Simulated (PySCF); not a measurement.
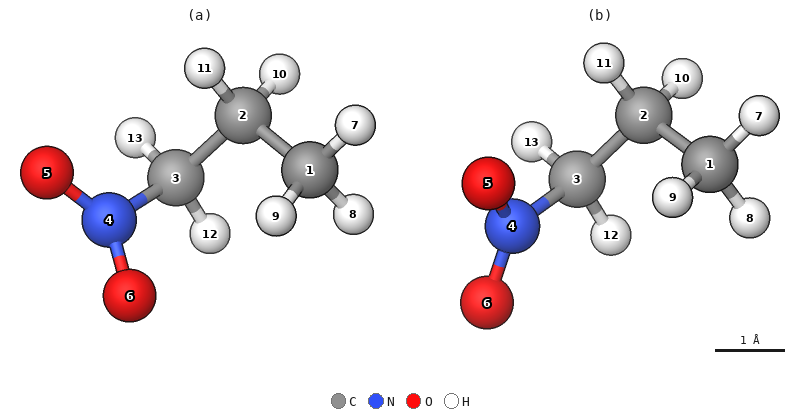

The structure of C3H7NO2 before (left) and after (right) a relaxation, at one scale.

Style: ball-and-stick. Shown from a free direction.

The start comes from GFN2-xTB. Its atoms were then displaced at random by about 0.01 Å.

Level of theory: PBE0-D3(BJ)/def2-SVP geometry optimisation, gas phase (PySCF 2.14.0, density-fitted response routines). 

**What changed between the two?**

The energy falls by 0.122 eV in 16 geometry steps. O6 moves most after the best rigid fit: 0.96 Å. Largest moves by element: O 0.96 Å, H 0.33 Å, C 0.12 Å, N 0.10 Å. Near-neighbour distances that change, for instance: C1–C2 1.491 → 1.520 Å, N4–O5 1.188 → 1.209 Å, C2–H10 1.082 → 1.103 Å, C2–C3 1.524 → 1.512 Å. Among the angles between lasting bonds that change: C2–C3–N4 109.7° → 112.6°, H12–C3–H13 110.9° → 108.4°, C2–C1–H9 113.4° → 111.0°. Among other motions, groups turn about C3–N4 by about 50°. Cost: 81 s on 1 thread of Arm Neoverse V1, on a shared host.
